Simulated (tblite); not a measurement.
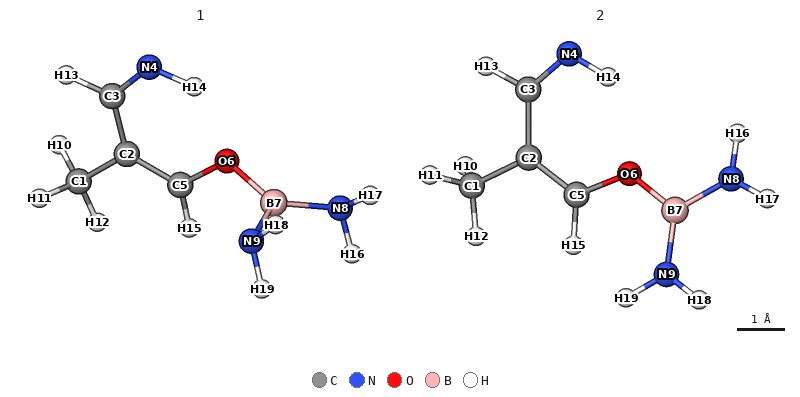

Two geometries of C₄H₁₀BN₃O, drawn at one scale. One is the start of a relaxation, the other its converged end. Style: ball-and-stick. Shown at a tilt.

The calculation used GFN2-xTB geometry optimisation, gas phase (tblite). 

Q: Which one is relaxed?

A: Structure 2 is the relaxed one. The energy falls by 226.6 kJ/mol in 226 geometry steps. H16 moves most after the best rigid fit: 2.75 Å. By element the largest moves are H 2.75 Å, N 1.16 Å, C 0.54 Å, O 0.28 Å, B 0.17 Å. Some distances before and after: B7–N9 1.532 → 1.410 Å, B7–N8 1.509 → 1.406 Å, O6–B7 1.486 → 1.389 Å, C5–O6 1.394 → 1.338 Å. Bond angles that change, for instance: B7–N8–H17 107.7° → 124.2°, B7–N9–H18 106.4° → 122.4°, B7–N9–H19 113.4° → 124.0°. Among other motions, groups turn about O6–B7 by about 65°. Cost: 1.3 s on 1 thread of Arm Neoverse V2, with other jobs on the host.
